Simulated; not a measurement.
## CH₇NOSi: molecular dynamics (part 1 of 2)

CH₇NOSi, computed with RKS BHLYP/def2-SVP.

It belongs to a series of runs on one base structure; here: dynamics from the start. Figures and captions count atoms from 1; the log counts them from 0 in places.

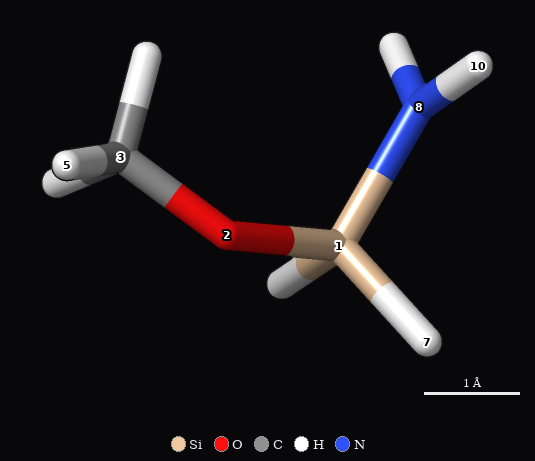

Fig. 1: The structure as given in the input (stick view, seen at a tilt; atoms are numbered from 1 in the order of the input). Bond lengths as drawn: C–H 1.09 to 1.10 Å, C–O 1.39 Å, H–N 1.01 Å, H–Si 1.47 to 1.48 Å, N–Si 1.71 Å and O–Si 1.66 Å.

### Results in brief

| quantity | value |
| --- | --- |
| outcome | finished |
| mean temperature over the second half | 727 K |
| trajectory | 166 steps, 83 fs |
| ensemble | nve |
| temperature in the input | 1500.0 K |
| time step | 0.5 fs |
| potential energy (last step) | −12557.7607 eV |
| mean-field energy (last step) | −12557.7607 eV |
| largest force (length of the vector) (last step) | 3.954 eV/Å |
| hardware | 2 threads of Intel Xeon @ 2.50GHz (Skylake/Cascade Lake), 12 GiB of memory available, shared host |
| wall time | 8.8 min (CPU time 17 min) |
| peak memory | 0.21 GiB |

### Notes

So short a trajectory is not equilibrated.

### The input
```yaml
crystal:
  periodic: [false, false, false]
  atoms:
    - { symbol: Si, position_ang: [-0.037275, -0.004661, -0.049961] }
    - { symbol: O, position_ang: [0.014981, -0.250299, 1.587169] }
    - { symbol: C, position_ang: [-1.089119, -0.343738, 2.430581] }
    - { symbol: H, position_ang: [-1.704027, -1.225186, 2.203526] }
    - { symbol: H, position_ang: [-0.744266, -0.432985, 3.464031] }
    - { symbol: H, position_ang: [-1.732168, 0.543438, 2.36311] }
    - { symbol: H, position_ang: [1.379426, -0.002029, -0.450537] }
    - { symbol: "N", position_ang: [-0.796621, 1.447207, -0.545294] }
    - { symbol: H, position_ang: [-1.769984, 1.493194, -0.791381] }
    - { symbol: H, position_ang: [-0.40617, 2.358152, -0.374428] }
    - { symbol: H, position_ang: [-0.811776, -1.097594, -0.685115] }
basis:
  gaussian: { orbitals: def2-SVP }
hamiltonian:
  xc: { name: BHLYP }
md:
  timestep: 0.5
  n_steps: 166
  ensemble: nve
  temperature: 1500.0
  initial_velocities: maxwell_boltzmann
  seed: 155747
```

Launch command:
```bash
dft run input.yaml --threads 2 --pin off --max-ram 3072MiB --backend cpu --events-out ev --progress --plain --runs-dir out
```

### Output
```
Engine: dft, x86_64-unknown-linux-gnu
Functional definition: BHLYP
  parameter a = 0.5
  exchange = (1 - a)*b88_x + a*exact_x
  correlation = lyp_c
1017 factors; integrals over basis functions are off by at most 6.0e-4 eV
mean field evaluation 1: about -12552.9920 eV, gradient 5.4e1 eV
mean field evaluation 2: about -12552.7684 eV, gradient 5.4e1 eV
mean field evaluation 4: about -12558.5304 eV, gradient 1.9e0 eV
mean field evaluation 8: about -12558.5705 eV, gradient 7.0e-2 eV
mean field evaluation 16: about -12558.5705 eV, gradient 2.4e-5 eV
mean field -12558.57047465 eV, -461.5189524385 hartree, gradient 2.4e-5 eV, S^2 0.000000; 0 other end points of the search recorded, 0 dependent functions left out
the calculation of the forces begins
reference -12558.57064460 eV, -461.5189586842 hartree; 21, 21 occupied and 74, 74 virtual orbitals, 1017 factors
md step     0: t =     0.00 fs  T =  1500.0 K  F+E_penalty+E_count = -12558.57047465 eV  E_kin = 1.745010 eV  conserved = -12556.82546466 eV  (25 SCF iters)
these checks for a lower state are left out or cut short: starts, cluster_reference, orbital_swaps, neighbouring_geometries, increment
1017 factors; integrals over basis functions are off by at most 6.0e-4 eV
mean field -12558.49837042 eV, -461.5163026570 hartree, gradient 2.5e-5 eV, S^2 0.000000; 0 other end points of the search recorded, 0 dependent functions left out
the calculation of the forces begins
reference -12558.49854030 eV, -461.5163089002 hartree; 21, 21 occupied and 74, 74 virtual orbitals, 1017 factors
md step     1: t =     0.50 fs  T =  1437.7 K  F+E_penalty+E_count = -12558.49837042 eV  E_kin = 1.672590 eV  conserved = -12556.82578087 eV  (29 SCF iters)
[... from here on the SCF iterations and repeated set-up lines of each step are left out, up to the last step ...]
md step     2: t =     1.00 fs  T =  1261.9 K  F+E_penalty+E_count = -12558.29082654 eV  E_kin = 1.468067 eV  conserved = -12556.82275983 eV  (30 SCF iters)
md step     3: t =     1.50 fs  T =  1018.6 K  F+E_penalty+E_count = -12558.00176562 eV  E_kin = 1.184957 eV  conserved = -12556.81680903 eV  (29 SCF iters)
md step     4: t =     2.00 fs  T =   787.1 K  F+E_penalty+E_count = -12557.72656731 eV  E_kin = 0.915683 eV  conserved = -12556.81088447 eV  (29 SCF iters)
md step     5: t =     2.50 fs  T =   643.2 K  F+E_penalty+E_count = -12557.55690870 eV  E_kin = 0.748219 eV  conserved = -12556.80868988 eV  (29 SCF iters)
md step     6: t =     3.00 fs  T =   615.7 K  F+E_penalty+E_count = -12557.52736500 eV  E_kin = 0.716287 eV  conserved = -12556.81107826 eV  (31 SCF iters)
md step     7: t =     3.50 fs  T =   676.5 K  F+E_penalty+E_count = -12557.60258808 eV  E_kin = 0.786979 eV  conserved = -12556.81560888 eV  (29 SCF iters)
md step     8: t =     4.00 fs  T =   767.0 K  F+E_penalty+E_count = -12557.71173286 eV  E_kin = 0.892302 eV  conserved = -12556.81943077 eV  (30 SCF iters)
md step     9: t =     4.50 fs  T =   834.1 K  F+E_penalty+E_count = -12557.79146914 eV  E_kin = 0.970295 eV  conserved = -12556.82117398 eV  (29 SCF iters)
md step    10: t =     5.00 fs  T =   849.4 K  F+E_penalty+E_count = -12557.80891526 eV  E_kin = 0.988110 eV  conserved = -12556.82080481 eV  (29 SCF iters)
md step    11: t =     5.50 fs  T =   812.3 K  F+E_penalty+E_count = -12557.76399303 eV  E_kin = 0.945022 eV  conserved = -12556.81897118 eV  (30 SCF iters)
md step    12: t =     6.00 fs  T =   742.4 K  F+E_penalty+E_count = -12557.68024985 eV  E_kin = 0.863662 eV  conserved = -12556.81658757 eV  (29 SCF iters)
md step    13: t =     6.50 fs  T =   667.3 K  F+E_penalty+E_count = -12557.59082995 eV  E_kin = 0.776253 eV  conserved = -12556.81457665 eV  (30 SCF iters)
md step    14: t =     7.00 fs  T =   610.8 K  F+E_penalty+E_count = -12557.52417018 eV  E_kin = 0.710618 eV  conserved = -12556.81355233 eV  (29 SCF iters)
md step    15: t =     7.50 fs  T =   585.3 K  F+E_penalty+E_count = -12557.49442883 eV  E_kin = 0.680872 eV  conserved = -12556.81355697 eV  (30 SCF iters)
md step    16: t =     8.00 fs  T =   590.0 K  F+E_penalty+E_count = -12557.50053092 eV  E_kin = 0.686397 eV  conserved = -12556.81413354 eV  (29 SCF iters)
md step    17: t =     8.50 fs  T =   617.2 K  F+E_penalty+E_count = -12557.53273049 eV  E_kin = 0.717995 eV  conserved = -12556.81473513 eV  (26 SCF iters)
md step    18: t =     9.00 fs  T =   658.1 K  F+E_penalty+E_count = -12557.58075014 eV  E_kin = 0.765633 eV  conserved = -12556.81511717 eV  (30 SCF iters)
md step    19: t =     9.50 fs  T =   706.8 K  F+E_penalty+E_count = -12557.63765499 eV  E_kin = 0.822204 eV  conserved = -12556.81545049 eV  (30 SCF iters)
md step    20: t =    10.00 fs  T =   757.8 K  F+E_penalty+E_count = -12557.69767444 eV  E_kin = 0.881541 eV  conserved = -12556.81613303 eV  (30 SCF iters)
md step    21: t =    10.50 fs  T =   802.4 K  F+E_penalty+E_count = -12557.75084795 eV  E_kin = 0.933492 eV  conserved = -12556.81735639 eV  (29 SCF iters)
md step    22: t =    11.00 fs  T =   827.2 K  F+E_penalty+E_count = -12557.78093394 eV  E_kin = 0.962298 eV  conserved = -12556.81863580 eV  (29 SCF iters)
md step    23: t =    11.50 fs  T =   820.3 K  F+E_penalty+E_count = -12557.77308832 eV  E_kin = 0.954301 eV  conserved = -12556.81878696 eV  (30 SCF iters)
md step    24: t =    12.00 fs  T =   785.5 K  F+E_penalty+E_count = -12557.73066702 eV  E_kin = 0.913791 eV  conserved = -12556.81687584 eV  (30 SCF iters)
md step    25: t =    12.50 fs  T =   750.3 K  F+E_penalty+E_count = -12557.68666835 eV  E_kin = 0.872879 eV  conserved = -12556.81378982 eV  (29 SCF iters)
md step    26: t =    13.00 fs  T =   753.3 K  F+E_penalty+E_count = -12557.68863059 eV  E_kin = 0.876333 eV  conserved = -12556.81229758 eV  (29 SCF iters)
md step    27: t =    13.50 fs  T =   812.1 K  F+E_penalty+E_count = -12557.75890666 eV  E_kin = 0.944770 eV  conserved = -12556.81413654 eV  (30 SCF iters)
md step    28: t =    14.00 fs  T =   905.1 K  F+E_penalty+E_count = -12557.87070997 eV  E_kin = 1.052944 eV  conserved = -12556.81776635 eV  (30 SCF iters)
md step    29: t =    14.50 fs  T =   987.6 K  F+E_penalty+E_count = -12557.96940979 eV  E_kin = 1.148972 eV  conserved = -12556.82043762 eV  (29 SCF iters)
md step    30: t =    15.00 fs  T =  1023.8 K  F+E_penalty+E_count = -12558.01211035 eV  E_kin = 1.191016 eV  conserved = -12556.82109419 eV  (30 SCF iters)
md step    31: t =    15.50 fs  T =  1001.4 K  F+E_penalty+E_count = -12557.98531461 eV  E_kin = 1.164911 eV  conserved = -12556.82040358 eV  (30 SCF iters)
md step    32: t =    16.00 fs  T =   926.8 K  F+E_penalty+E_count = -12557.89744711 eV  E_kin = 1.078185 eV  conserved = -12556.81926184 eV  (31 SCF iters)
md step    33: t =    16.50 fs  T =   815.2 K  F+E_penalty+E_count = -12557.76623686 eV  E_kin = 0.948329 eV  conserved = -12556.81790796 eV  (30 SCF iters)
md step    34: t =    17.00 fs  T =   686.1 K  F+E_penalty+E_count = -12557.61431957 eV  E_kin = 0.798217 eV  conserved = -12556.81610240 eV  (31 SCF iters)
md step    35: t =    17.50 fs  T =   565.3 K  F+E_penalty+E_count = -12557.47141149 eV  E_kin = 0.657591 eV  conserved = -12556.81382059 eV  (26 SCF iters)
md step    36: t =    18.00 fs  T =   483.0 K  F+E_penalty+E_count = -12557.37357500 eV  E_kin = 0.561882 eV  conserved = -12556.81169301 eV  (30 SCF iters)
md step    37: t =    18.50 fs  T =   466.6 K  F+E_penalty+E_count = -12557.35352327 eV  E_kin = 0.542819 eV  conserved = -12556.81070423 eV  (30 SCF iters)
md step    38: t =    19.00 fs  T =   528.4 K  F+E_penalty+E_count = -12557.42617400 eV  E_kin = 0.614735 eV  conserved = -12556.81143907 eV  (30 SCF iters)
md step    39: t =    19.50 fs  T =   658.7 K  F+E_penalty+E_count = -12557.57997169 eV  E_kin = 0.766313 eV  conserved = -12556.81365909 eV  (30 SCF iters)
md step    40: t =    20.00 fs  T =   828.2 K  F+E_penalty+E_count = -12557.78009424 eV  E_kin = 0.963519 eV  conserved = -12556.81657570 eV  (30 SCF iters)
md step    41: t =    20.50 fs  T =   997.7 K  F+E_penalty+E_count = -12557.98008900 eV  E_kin = 1.160676 eV  conserved = -12556.81941325 eV  (30 SCF iters)
md step    42: t =    21.00 fs  T =  1128.1 K  F+E_penalty+E_count = -12558.13408725 eV  E_kin = 1.312382 eV  conserved = -12556.82170483 eV  (30 SCF iters)
md step    43: t =    21.50 fs  T =  1187.9 K  F+E_penalty+E_count = -12558.20511847 eV  E_kin = 1.381979 eV  conserved = -12556.82313915 eV  (30 SCF iters)
md step    44: t =    22.00 fs  T =  1158.8 K  F+E_penalty+E_count = -12558.17126688 eV  E_kin = 1.348068 eV  conserved = -12556.82319870 eV  (30 SCF iters)
md step    45: t =    22.50 fs  T =  1042.6 K  F+E_penalty+E_count = -12558.03411379 eV  E_kin = 1.212947 eV  conserved = -12556.82116660 eV  (30 SCF iters)
md step    46: t =    23.00 fs  T =   869.3 K  F+E_penalty+E_count = -12557.82830173 eV  E_kin = 1.011278 eV  conserved = -12556.81702393 eV  (31 SCF iters)
md step    47: t =    23.50 fs  T =   693.3 K  F+E_penalty+E_count = -12557.61912310 eV  E_kin = 0.806532 eV  conserved = -12556.81259157 eV  (30 SCF iters)
md step    48: t =    24.00 fs  T =   570.1 K  F+E_penalty+E_count = -12557.47398961 eV  E_kin = 0.663264 eV  conserved = -12556.81072576 eV  (29 SCF iters)
md step    49: t =    24.50 fs  T =   523.4 K  F+E_penalty+E_count = -12557.42129406 eV  E_kin = 0.608917 eV  conserved = -12556.81237671 eV  (30 SCF iters)
md step    50: t =    25.00 fs  T =   533.9 K  F+E_penalty+E_count = -12557.43665564 eV  E_kin = 0.621056 eV  conserved = -12556.81560006 eV  (29 SCF iters)
md step    51: t =    25.50 fs  T =   560.4 K  F+E_penalty+E_count = -12557.46992230 eV  E_kin = 0.651954 eV  conserved = -12556.81796853 eV  (29 SCF iters)
md step    52: t =    26.00 fs  T =   569.6 K  F+E_penalty+E_count = -12557.48121875 eV  E_kin = 0.662697 eV  conserved = -12556.81852216 eV  (29 SCF iters)
md step    53: t =    26.50 fs  T =   550.2 K  F+E_penalty+E_count = -12557.45760316 eV  E_kin = 0.640082 eV  conserved = -12556.81752070 eV  (27 SCF iters)
md step    54: t =    27.00 fs  T =   511.8 K  F+E_penalty+E_count = -12557.41102294 eV  E_kin = 0.595377 eV  conserved = -12556.81564590 eV  (29 SCF iters)
md step    55: t =    27.50 fs  T =   476.7 K  F+E_penalty+E_count = -12557.36828077 eV  E_kin = 0.554594 eV  conserved = -12556.81368650 eV  (29 SCF iters)
md step    56: t =    28.00 fs  T =   469.4 K  F+E_penalty+E_count = -12557.35851990 eV  E_kin = 0.546097 eV  conserved = -12556.81242241 eV  (29 SCF iters)
md step    57: t =    28.50 fs  T =   506.0 K  F+E_penalty+E_count = -12557.40093137 eV  E_kin = 0.588598 eV  conserved = -12556.81233352 eV  (29 SCF iters)
md step    58: t =    29.00 fs  T =   587.9 K  F+E_penalty+E_count = -12557.49722397 eV  E_kin = 0.683886 eV  conserved = -12556.81333824 eV  (29 SCF iters)
md step    59: t =    29.50 fs  T =   702.8 K  F+E_penalty+E_count = -12557.63254136 eV  E_kin = 0.817601 eV  conserved = -12556.81494070 eV  (30 SCF iters)
md step    60: t =    30.00 fs  T =   830.4 K  F+E_penalty+E_count = -12557.78270621 eV  E_kin = 0.966044 eV  conserved = -12556.81666204 eV  (29 SCF iters)
md step    61: t =    30.50 fs  T =   948.5 K  F+E_penalty+E_count = -12557.92167876 eV  E_kin = 1.103403 eV  conserved = -12556.81827566 eV  (29 SCF iters)
md step    62: t =    31.00 fs  T =  1036.6 K  F+E_penalty+E_count = -12558.02561387 eV  E_kin = 1.205915 eV  conserved = -12556.81969874 eV  (29 SCF iters)
md step    63: t =    31.50 fs  T =  1077.9 K  F+E_penalty+E_count = -12558.07474644 eV  E_kin = 1.253981 eV  conserved = -12556.82076503 eV  (30 SCF iters)
md step    64: t =    32.00 fs  T =  1061.7 K  F+E_penalty+E_count = -12558.05623202 eV  E_kin = 1.235112 eV  conserved = -12556.82111961 eV  (29 SCF iters)
md step    65: t =    32.50 fs  T =   987.7 K  F+E_penalty+E_count = -12557.96936685 eV  E_kin = 1.149026 eV  conserved = -12556.82034060 eV  (29 SCF iters)
md step    66: t =    33.00 fs  T =   870.9 K  F+E_penalty+E_count = -12557.83135042 eV  E_kin = 1.013109 eV  conserved = -12556.81824120 eV  (30 SCF iters)
md step    67: t =    33.50 fs  T =   742.6 K  F+E_penalty+E_count = -12557.67910248 eV  E_kin = 0.863878 eV  conserved = -12556.81522452 eV  (30 SCF iters)
md step    68: t =    34.00 fs  T =   644.2 K  F+E_penalty+E_count = -12557.56196596 eV  E_kin = 0.749465 eV  conserved = -12556.81250102 eV  (29 SCF iters)
md step    69: t =    34.50 fs  T =   611.0 K  F+E_penalty+E_count = -12557.52258190 eV  E_kin = 0.710807 eV  conserved = -12556.81177470 eV  (31 SCF iters)
md step    70: t =    35.00 fs  T =   651.4 K  F+E_penalty+E_count = -12557.57170568 eV  E_kin = 0.757776 eV  conserved = -12556.81393012 eV  (31 SCF iters)
md step    71: t =    35.50 fs  T =   738.0 K  F+E_penalty+E_count = -12557.67618501 eV  E_kin = 0.858489 eV  conserved = -12556.81769646 eV  (31 SCF iters)
md step    72: t =    36.00 fs  T =   822.7 K  F+E_penalty+E_count = -12557.77762910 eV  E_kin = 0.957121 eV  conserved = -12556.82050831 eV  (27 SCF iters)
md step    73: t =    36.50 fs  T =   866.9 K  F+E_penalty+E_count = -12557.82942140 eV  E_kin = 1.008504 eV  conserved = -12556.82091774 eV  (30 SCF iters)
md step    74: t =    37.00 fs  T =   859.2 K  F+E_penalty+E_count = -12557.81899302 eV  E_kin = 0.999504 eV  conserved = -12556.81948913 eV  (30 SCF iters)
md step    75: t =    37.50 fs  T =   811.5 K  F+E_penalty+E_count = -12557.76167617 eV  E_kin = 0.944042 eV  conserved = -12556.81763399 eV  (31 SCF iters)
md step    76: t =    38.00 fs  T =   743.5 K  F+E_penalty+E_count = -12557.68115560 eV  E_kin = 0.864899 eV  conserved = -12556.81625667 eV  (31 SCF iters)
md step    77: t =    38.50 fs  T =   670.8 K  F+E_penalty+E_count = -12557.59586109 eV  E_kin = 0.780416 eV  conserved = -12556.81544473 eV  (30 SCF iters)
md step    78: t =    39.00 fs  T =   603.4 K  F+E_penalty+E_count = -12557.51682009 eV  E_kin = 0.701905 eV  conserved = -12556.81491503 eV  (30 SCF iters)
md step    79: t =    39.50 fs  T =   547.4 K  F+E_penalty+E_count = -12557.45129703 eV  E_kin = 0.636849 eV  conserved = -12556.81444772 eV  (29 SCF iters)
md step    80: t =    40.00 fs  T =   508.8 K  F+E_penalty+E_count = -12557.40593993 eV  E_kin = 0.591950 eV  conserved = -12556.81399033 eV  (29 SCF iters)
md step    81: t =    40.50 fs  T =   493.4 K  F+E_penalty+E_count = -12557.38754463 eV  E_kin = 0.573953 eV  conserved = -12556.81359152 eV  (29 SCF iters)
md step    82: t =    41.00 fs  T =   506.2 K  F+E_penalty+E_count = -12557.40218587 eV  E_kin = 0.588828 eV  conserved = -12556.81335827 eV  (29 SCF iters)
md step    83: t =    41.50 fs  T =   550.0 K  F+E_penalty+E_count = -12557.45335292 eV  E_kin = 0.639883 eV  conserved = -12556.81346991 eV  (30 SCF iters)
md step    84: t =    42.00 fs  T =   623.1 K  F+E_penalty+E_count = -12557.53907450 eV  E_kin = 0.724925 eV  conserved = -12556.81414933 eV  (29 SCF iters)
md step    85: t =    42.50 fs  T =   716.2 K  F+E_penalty+E_count = -12557.64864546 eV  E_kin = 0.833136 eV  conserved = -12556.81550924 eV  (29 SCF iters)
md step    86: t =    43.00 fs  T =   811.5 K  F+E_penalty+E_count = -12557.76134315 eV  E_kin = 0.944039 eV  conserved = -12556.81730399 eV  (30 SCF iters)
md step    87: t =    43.50 fs  T =   886.9 K  F+E_penalty+E_count = -12557.85060087 eV  E_kin = 1.031787 eV  conserved = -12556.81881368 eV  (30 SCF iters)
md step    88: t =    44.00 fs  T =   924.8 K  F+E_penalty+E_count = -12557.89497711 eV  E_kin = 1.075853 eV  conserved = -12556.81912400 eV  (29 SCF iters)
md step    89: t =    44.50 fs  T =   922.8 K  F+E_penalty+E_count = -12557.89140793 eV  E_kin = 1.073557 eV  conserved = -12556.81785083 eV  (29 SCF iters)
md step    90: t =    45.00 fs  T =   897.7 K  F+E_penalty+E_count = -12557.86015273 eV  E_kin = 1.044346 eV  conserved = -12556.81580652 eV  (29 SCF iters)
md step    91: t =    45.50 fs  T =   875.0 K  F+E_penalty+E_count = -12557.83254168 eV  E_kin = 1.017895 eV  conserved = -12556.81464698 eV  (26 SCF iters)
md step    92: t =    46.00 fs  T =   869.6 K  F+E_penalty+E_count = -12557.82709736 eV  E_kin = 1.011654 eV  conserved = -12556.81544385 eV  (30 SCF iters)
md step    93: t =    46.50 fs  T =   873.5 K  F+E_penalty+E_count = -12557.83390463 eV  E_kin = 1.016182 eV  conserved = -12556.81772231 eV  (29 SCF iters)
md step    94: t =    47.00 fs  T =   860.4 K  F+E_penalty+E_count = -12557.82094786 eV  E_kin = 1.000981 eV  conserved = -12556.81996695 eV  (29 SCF iters)
md step    95: t =    47.50 fs  T =   804.1 K  F+E_penalty+E_count = -12557.75619244 eV  E_kin = 0.935456 eV  conserved = -12556.82073670 eV  (29 SCF iters)
md step    96: t =    48.00 fs  T =   696.3 K  F+E_penalty+E_count = -12557.62940583 eV  E_kin = 0.810009 eV  conserved = -12556.81939721 eV  (29 SCF iters)
md step    97: t =    48.50 fs  T =   555.1 K  F+E_penalty+E_count = -12557.46206760 eV  E_kin = 0.645727 eV  conserved = -12556.81634049 eV  (29 SCF iters)
md step    98: t =    49.00 fs  T =   420.0 K  F+E_penalty+E_count = -12557.30143399 eV  E_kin = 0.488593 eV  conserved = -12556.81284080 eV  (29 SCF iters)
md step    99: t =    49.50 fs  T =   335.8 K  F+E_penalty+E_count = -12557.20116728 eV  E_kin = 0.390687 eV  conserved = -12556.81048052 eV  (30 SCF iters)
md step   100: t =    50.00 fs  T =   332.9 K  F+E_penalty+E_count = -12557.19756582 eV  E_kin = 0.387327 eV  conserved = -12556.81023865 eV  (30 SCF iters)
md step   101: t =    50.50 fs  T =   415.0 K  F+E_penalty+E_count = -12557.29471942 eV  E_kin = 0.482795 eV  conserved = -12556.81192465 eV  (30 SCF iters)
md step   102: t =    51.00 fs  T =   560.5 K  F+E_penalty+E_count = -12557.46662430 eV  E_kin = 0.652093 eV  conserved = -12556.81453100 eV  (29 SCF iters)
md step   103: t =    51.50 fs  T =   734.6 K  F+E_penalty+E_count = -12557.67159707 eV  E_kin = 0.854541 eV  conserved = -12556.81705598 eV  (30 SCF iters)
md step   104: t =    52.00 fs  T =   901.3 K  F+E_penalty+E_count = -12557.86753417 eV  E_kin = 1.048563 eV  conserved = -12556.81897146 eV  (29 SCF iters)
md step   105: t =    52.50 fs  T =  1032.2 K  F+E_penalty+E_count = -12558.02091511 eV  E_kin = 1.200762 eV  conserved = -12556.82015267 eV  (29 SCF iters)
md step   106: t =    53.00 fs  T =  1108.3 K  F+E_penalty+E_count = -12558.10990816 eV  E_kin = 1.289310 eV  conserved = -12556.82059844 eV  (29 SCF iters)
md step   107: t =    53.50 fs  T =  1121.8 K  F+E_penalty+E_count = -12558.12524679 eV  E_kin = 1.305007 eV  conserved = -12556.82023956 eV  (29 SCF iters)
md step   108: t =    54.00 fs  T =  1076.6 K  F+E_penalty+E_count = -12558.07144900 eV  E_kin = 1.252462 eV  conserved = -12556.81898740 eV  (29 SCF iters)
md step   109: t =    54.50 fs  T =   989.1 K  F+E_penalty+E_count = -12557.96762525 eV  E_kin = 1.150632 eV  conserved = -12556.81699304 eV  (27 SCF iters)
md step   110: t =    55.00 fs  T =   884.9 K  F+E_penalty+E_count = -12557.84427588 eV  E_kin = 1.029400 eV  conserved = -12556.81487586 eV  (30 SCF iters)
md step   111: t =    55.50 fs  T =   790.6 K  F+E_penalty+E_count = -12557.73330944 eV  E_kin = 0.919749 eV  conserved = -12556.81356062 eV  (30 SCF iters)
md step   112: t =    56.00 fs  T =   722.6 K  F+E_penalty+E_count = -12557.65422473 eV  E_kin = 0.840573 eV  conserved = -12556.81365179 eV  (29 SCF iters)
md step   113: t =    56.50 fs  T =   679.7 K  F+E_penalty+E_count = -12557.60554716 eV  E_kin = 0.790687 eV  conserved = -12556.81486048 eV  (30 SCF iters)
md step   114: t =    57.00 fs  T =   647.3 K  F+E_penalty+E_count = -12557.56923544 eV  E_kin = 0.753057 eV  conserved = -12556.81617826 eV  (30 SCF iters)
```
